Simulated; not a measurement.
# WS2 (bilayer, stacking AB' type, one sheet): optics inputs, tried as typed

Which of these optics inputs for WS2 (bilayer, stacking AB' type, one sheet) end well? Each is run as it stands.

Method: plane waves, PAW; the settings change from run to run, as each input shows.

### Step 1. The starting structure

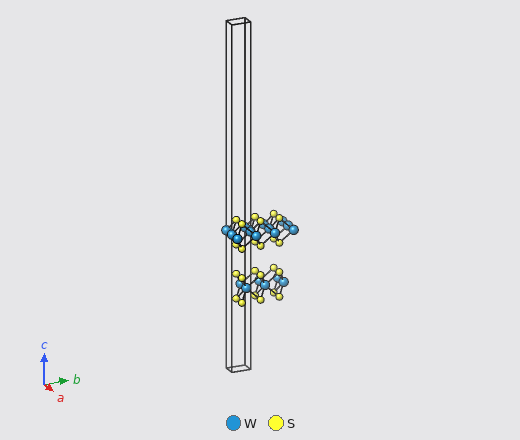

Start, viewed slightly off an axis; tungsten blue, sulfur yellow. 2×3×1 cells are drawn. Atoms on the faces are drawn again on the opposite ones.

As a file:

```xyz
6
Lattice="3.1689 0.0000 0.0000 -1.5844 2.7443 0.0000 0.0000 0.0000 43.9001" Properties=species:S:1:pos:R:3 pbc="T T T"
W     0.0000    1.8295   10.5885
S     1.5844    0.9148   12.1513
S     1.5844    0.9148    9.0256
W     0.0000    0.0000   17.4115
S     1.5844    0.9148   18.9744
S     1.5844    0.9148   15.8487
```

Cell and atoms come from an earlier r2SCAN+rVV10 relaxation. No spin polarisation is used; should the compound be magnetic, its bands and low-energy spectrum would differ. The cell holds one sheet and vacuum, and is periodic in the plane alone; ε, where given, is a mean over the whole height of the cell, so ε₂ and ε₁ − 1 scale inversely with that height and aren't the sheet's own values. No run includes spin-orbit coupling, which matters for W.

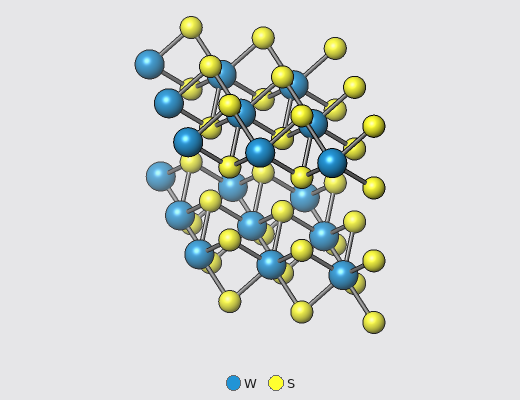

A patch of 3×3 cells of the sheet, seen at a slant, without the cell.

For scale, an earlier run with the standard settings (PBE, 9×9×1, gaussian width 0.1 eV, scissors 0 eV) gave ε∞ 4.75 (xx, yy), 3.01 (zz); tallest peak of ε₂: 7.9 at 2.95 eV.

### Step 2. Input 1

Contents of input.yaml:

```yaml
crystal:
  lattice:
    - [3.1688527592, 0.0, 0.0]
    - [-1.5844263796, 2.7443069903, 0.0]
    - [0.0, 0.0, 43.9001414432]
  atoms:
    - { symbol: W, position: [0.3333333333, 0.6666666667, 0.2411940825] }
    - { symbol: S, position: [0.6666666667, 0.3333333333, 0.2767946424] }
    - { symbol: S, position: [0.6666666667, 0.3333333333, 0.2055949194] }
    - { symbol: W, position: [0.0, 0.0, 0.3966170743] }
    - { symbol: S, position: [0.6666666667, 0.3333333333, 0.4322162374] }
    - { symbol: S, position: [0.6666666667, 0.3333333333, 0.3610165144] }
  periodic: [true, true, false]
kpoints:
  mp_grid: { grid: [12, 12, 1] }
hamiltonian:
  xc: lda
scf:
  occupations: { method: fixed }
output:
  optics:
    e_range: [0.5, 6]
    de: 0.1
    sigma: -0.1
    scissors: 1.5
    scheme: gaussian
    bands: { spectra_wanted_up_to: 6 }
```

Started as:

```console
$ dft run input.yaml --threads 4 --pin off --max-ram 5529MiB --backend cpu --events-out ev --progress --plain --runs-dir out
```

What it wrote:

```text
Error: invalid value for `output.optics.sigma`: must be finite and > 0; got -0.1 eV
```

It took 0.19 s on 4 threads of Arm Neoverse N1, shared host; peak memory 0.11 GiB.

Diagnosis: The program refused the input. The broadening is negative. To mend it, type a small positive width, such as 0.1 eV.

### Step 3. Input 2

Changes to input.yaml since step 2:

```diff
@@ -16,3 +16,3 @@
 hamiltonian:
-  xc: lda
+  xc: pbe
 scf:
@@ -21,7 +21,7 @@
   optics:
-    e_range: [0.5, 6]
-    de: 0.1
-    sigma: -0.1
-    scissors: 1.5
+    e_range: [0, 15]
+    de: 0.05
+    sigma: 0.15
+    scissors: 0
     scheme: gaussian
-    bands: { spectra_wanted_up_to: 6 }
+    bands: { spectra_wanted_up_to: 15 }
```

Started as:

```console
$ dft run input.yaml --threads 4 --pin off --max-ram 5529MiB --backend cpu --events-out ev --progress --plain --runs-dir out
```

What it wrote:

```text
Warning: RAYON_NUM_THREADS=4 ignored (pool sized by the plan → 4); use --threads N
Engine: dft, aarch64-unknown-linux-gnu
Pseudopotentials: kind: paw
Pseudopotential: W, paw, valence charge 14, recommended cutoff 420 eV (normal), W.paw
Pseudopotential: S, paw, valence charge 6, recommended cutoff 420 eV (normal), S.paw
Functional definition: PBE
  parameter kappa = 0.804
  parameter beta = 0.06672455060314922
  exchange = pbe_x(kappa = kappa, mu = beta*pi^2/3)
  correlation = pbe_c(beta = beta)
Crystal: 6 atoms, lattice volume = 381.769 Å³
Basis set: ecut = 420 eV, 7407 PW (Γ)
Bands: 32, of which v1, the nominal top of the filled ones, is band 26 counted from 1 (25 counted from 0)
Symmetry: 12 space group operations
Space group: P-3m1 (ITA 164), of the structure as read, at distance tolerance 7.3e-5 Å
k-points: 19 of 144
Non-local potential: W, projectors of the file, l = 0: 3, l = 1: 2, l = 2: 2, l = 3: 1
Non-local potential: S, projectors of the file, l = 0: 2, l = 1: 2, l = 2: 2
PAW form: soft (Blöchl's): semilocal exchange-correlation on the pseudo side does not see the compensation charge
PAW one-centre angular grid: W, 590 points (default); XC on 64 Gauss nodes
PAW one-centre angular grid: S, 110 points (default); XC on 64 Gauss nodes
Initial density: superposition of atomic densities (neutral atoms: chi_scale 0, normalization atom), corrected by the library's trained network
Initial wavefunctions: pseudopotential atomic-orbital guess
Functional: x = pbe(κ = 0.804, μ = 0.2195149727645171), c = pbe(β = 0.06672455060314922)
SCF iter   1: F=—  HF=-24382.830574 eV  |F-HF|=—  |Δ(HF+E_count)|=         —  Δρ=3.11e-3  dr2=5.83e-2  ethr=1.77e-3  ⟨swp⟩=7.6  Hψ=3604  notcnv=0  defer=67
preconditioner: auto → Resta (q_TF=auto, 1.957 Å⁻¹)  ε∞=2.8  [insulator: Δε(μ)=1.588 eV  Ē_g=8.385 eV  n_scr=26 (ndim 8)  ℏωp=11.4 eV  f_vac=0.689  ε∞_Penn≈2.8  vacuum switching on, ρ_ref=5.1e-3 e/Å³]
SCF iter   2: F=—  HF=-24382.837438 eV  |F-HF|=—  |Δ(HF+E_count)|=   6.86e-3  Δρ=1.97e-3  dr2=2.84e-2  ethr=1.12e-4  ⟨swp⟩=4.3  Hψ=1555  notcnv=0  defer=75
SCF iter   3: F=—  HF=-24382.835787 eV  |F-HF|=—  |Δ(HF+E_count)|=   1.65e-3  Δρ=1.13e-3  dr2=2.19e-3  ethr=5.47e-5  ⟨swp⟩=3.7  Hψ=1133  notcnv=0  defer=75
SCF iter   4: F=—  HF=-24382.839501 eV  |F-HF|=—  |Δ(HF+E_count)|=   3.71e-3  Δρ=4.69e-4  dr2=3.08e-3  ethr=4.22e-6  ⟨swp⟩=3.4  Hψ=1399  notcnv=0  defer=76
SCF iter   5: F=—  HF=-24382.839401 eV  |F-HF|=—  |Δ(HF+E_count)|=   1.01e-4  Δρ=1.16e-4  dr2=5.96e-5  ethr=4.22e-6  ⟨swp⟩=2.5  Hψ=858  notcnv=0  defer=76
SCF iter   6: F=—  HF=-24382.839422 eV  |F-HF|=—  |Δ(HF+E_count)|=   2.10e-5  Δρ=4.59e-5  dr2=1.17e-5  ethr=1.15e-7  ⟨swp⟩=3.2  Hψ=1385  notcnv=0  defer=74
SCF iter   7: F=—  HF=-24382.839423 eV  |F-HF|=—  |Δ(HF+E_count)|=   8.30e-7  Δρ=2.08e-5  dr2=2.51e-6  ethr=2.24e-8  ⟨swp⟩=3.3  Hψ=1187  notcnv=0  defer=73
SCF iter   8: F=—  HF=-24382.839201 eV  |F-HF|=—  |Δ(HF+E_count)|=   2.22e-4  Δρ=4.49e-6  dr2=1.17e-7  ethr=4.82e-9  ⟨swp⟩=3.1  Hψ=1221  notcnv=0  defer=71
SCF iter   9: F=—  HF=-24382.839201 eV  |F-HF|=—  |Δ(HF+E_count)|=   4.59e-8  Δρ=1.68e-6  dr2=1.62e-8  ethr=2.26e-10  ⟨swp⟩=3.8  Hψ=1409  notcnv=0  defer=71
SCF iter  10: F=—  HF=-24382.839201 eV  |F-HF|=—  |Δ(HF+E_count)|=   4.37e-9  Δρ=2.00e-7  dr2=3.25e-10  ethr=3.12e-11  ⟨swp⟩=3.3  Hψ=1368  notcnv=0  defer=71
SCF iter  11: F=—  HF=-24382.839201 eV  |F-HF|=—  |Δ(HF+E_count)|=  1.82e-11  Δρ=7.05e-8  dr2=2.36e-11  ethr=1.00e-12  ⟨swp⟩=3.6  Hψ=1417  notcnv=0  defer=71
SCF iter  12: F=—  HF=-24382.839201 eV  |F-HF|=—  |Δ(HF+E_count)|=  2.18e-11  Δρ=5.11e-8  dr2=3.61e-11  ethr=1.00e-12  ⟨swp⟩=17.6  Hψ=3483  notcnv=0
SCF iter  13: F=-24382.839201 eV  HF=-24382.839201 eV  |F-HF|=1.82e-11  |Δ(HF+E_count)|=    0.00e0  Δρ=1.71e-8  dr2=3.17e-12  ethr=1.00e-12  ⟨swp⟩=2.8  Hψ=1554  notcnv=0
SCF 1 converged in 13 iterations: F = -24382.839201 eV  dr2 = 3.17e-12
NSCF: frozen V_eff on 19 k-points
Optics k sum: 0 of 19 k-points
[...]
WARN: the run was ended behind the SCF: a stop after 1 completed Lanczos steps of the optical spectra's completion. The result of record stands; what else was asked for is given out only as far as it was finished by then, or is formed of that. The run will not end as completed
SCF converged after 13 iterations
Free energy (F): -24382.839201 eV
Harris-Foulkes:  -24382.839201 eV  (|F-HF|=1.82e-11)
Internal energy: -24382.839201 eV  (E = F + TS)
E sigma→0 (E₀):  -24382.839201 eV
Fermi energy:    -5.508767 eV
--- Per-component energies (eV) ---
  E_band       = -1245.801585
  E_kinetic    = 1333.341855
  E_local      = -195838.209954  (includes V_loc(G=0)·N_el)
  E_nonlocal   = 114.672555
  E_hartree    = 97122.457622
  E_xc         = -924.517573
  E_vxc        = -830.285964  (∫ρ·V_xc dr)
  E_paw        = -19526.312550  (= ΣΔE_a)
  E_vpaw       = -270.234782  (= ΣTr[D̂ρ^β])
  E_aug_tail   = -0.000121  (compensation charges beyond the density's cutoff)
  E_ewald      = 93335.728965
  E_smearing   = -0.000000  (= −TS)
  E_closure    = 0.000000  (closes the sum)
  Σ components = -24382.839201   (vs F -24382.839201, Δ=0.00e0)
--- Band table (eV; the first three rows and the last of 19) ---
  k-point 0: bands = ["-79.6376", "-79.6376", "-43.9307", "-43.9307", "-43.7647", "-43.7647", "-43.7647", "-43.7647", "-20.5674", "-20.5368", "-18.9077", "-18.8451", "-12.2309", "-12.0177", "-8.6040", "-8.6040", "-8.6008", "-8.6008", "-8.1457", "-7.5512", "-7.3496", "-7.3496", "-7.3430", "-7.3430", "-5.9255", "-5.5088", "-2.8018", "-2.8018", "-2.7804", "-2.7804", "-2.6347", "-2.6347"]
  k-point 1: bands = ["-79.6364", "-79.6364", "-43.9263", "-43.9263", "-43.7888", "-43.7888", "-43.7703", "-43.7703", "-20.4509", "-20.4201", "-18.8649", "-18.8039", "-12.0933", "-11.8789", "-8.9039", "-8.8992", "-8.4896", "-8.4859", "-8.4489", "-8.0981", "-7.5323", "-7.5253", "-7.2429", "-7.0066", "-5.9608", "-5.6018", "-2.9701", "-2.8937", "-2.8910", "-2.7996", "-2.7434", "-2.7086"]
  k-point 2: bands = ["-79.6331", "-79.6331", "-43.9144", "-43.9144", "-43.8540", "-43.8540", "-43.7855", "-43.7855", "-20.1192", "-20.0879", "-18.7433", "-18.6867", "-11.7225", "-11.5082", "-9.5967", "-9.5866", "-9.0277", "-8.8147", "-8.1743", "-8.1689", "-7.9579", "-7.9502", "-7.2774", "-6.9585", "-6.1695", "-5.9572", "-3.4393", "-3.1748", "-2.9693", "-2.9349", "-2.9032", "-2.7783"]
  k-point 18: bands = ["-79.6174", "-79.6174", "-44.0265", "-44.0265", "-43.9912", "-43.9912", "-43.8571", "-43.8571", "-18.0832", "-18.0527", "-17.9765", "-17.9461", "-11.5474", "-11.5474", "-11.1153", "-11.1153", "-10.2450", "-10.2450", "-9.7382", "-9.5325", "-8.9795", "-8.9795", "-8.2373", "-7.9419", "-5.7203", "-5.7203", "-3.8661", "-3.8661", "-2.3634", "-2.3634", "-1.7390", "-1.4901"]
Error: SIGTERM received: cancelled by the caller after 1 completed Lanczos steps of the optical spectra's completion, in an analysis behind the self-consistent cycle: that cycle's result was reported, and what else the deck asks for behind it is given out only as far as it was finished by then, or is formed of that: a resume of the run directory makes the rest
```

Run time: 1.9 min. Hardware: 4 threads of Arm Neoverse N1, shared host.

The run hit its time limit.

### Step 4. How the runs ended

| input | settings | ended | fault | time |
| --- | --- | --- | --- | --- |
| 1 | LDA, 12×12×1, gaussian width -0.1 eV, scissors 1.5 eV | refused | the broadening is negative | 0.19 s |
| 2 | PBE, 12×12×1, gaussian width 0.15 eV, scissors 0 eV | out of time |  | 1.9 min |

In words: 1 refused, 1 out of time. No run passed without a fault or warning, so no result is quoted.
